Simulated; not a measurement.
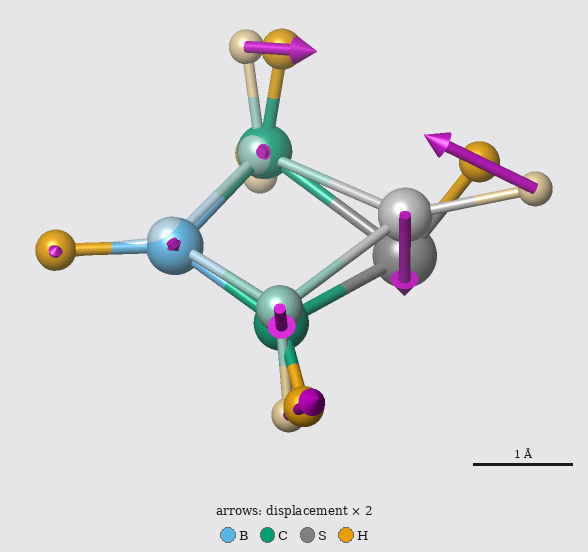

This is a relaxation of C$_{2}$H$_{5}$BS. The starting structure is drawn faded, the final one solid; purple arrows show the displacements, magnified 2 times. The two geometries are superimposed by the best rigid fit.

Style: ball-and-stick. Shown from a free direction.

It is one of the separated reactants of a reaction.

Theory: RKS PBE-D4/def2-SVP.

Input file:
```yaml
crystal:
  periodic: [false, false, false]
  atoms:
    - {symbol: B, position_ang: [-0.407506, 0.513613, -0.453100]}
    - {symbol: C, position_ang: [1.121264, 0.466635, -0.097105]}
    - {symbol: S, position_ang: [0.815473, -1.021568, 0.923886]}
    - {symbol: C, position_ang: [-0.898943, -0.746884, 0.344227]}
    - {symbol: H, position_ang: [-1.020564, 1.287753, -1.130742]}
    - {symbol: H, position_ang: [1.798234, 0.294038, -0.939374]}
    - {symbol: H, position_ang: [1.503977, 1.322635, 0.467075]}
    - {symbol: H, position_ang: [-1.297168, -1.565370, -0.263222]}
    - {symbol: H, position_ang: [1.440098, -1.792086, 1.854341]}
basis:
  gaussian: {orbitals: def2-SVP}
hamiltonian: {xc: pbe, dispersion: d4}
relax: {f_tol: 0.03, max_steps: 250}
```

Launched with:
```bash
dft run in.yaml --threads 2 --pin off --events-out ev --progress --plain --max-ram 4352MiB
```

What did the optimiser do to the structure, and how much energy did it gain?

Answer. The largest move after the best rigid fit is that of H9, 0.65 Å. By element the largest moves are H 0.65 Å, S 0.59 Å, C 0.32 Å, B 0.07 Å. Some distances before and after: B1–C4 1.570 → 1.478 Å, S3–C4 1.830 → 1.767 Å, B1–C2 1.570 → 1.627 Å, S3–H9 1.360 → 1.413 Å. Bond angles that change, for instance: C2–S3–H9 140.0° → 99.8°, B1–C4–H8 115.6° → 144.8°, C4–S3–H9 137.0° → 110.7°. Over 9 geometry steps the energy falls by 52.1 kcal/mol. Largest force component: 2.5 eV/Å at the start, 0.021 eV/Å at the end. Cost: 15 s on 2 threads of Arm Neoverse V1, with other jobs on the host.
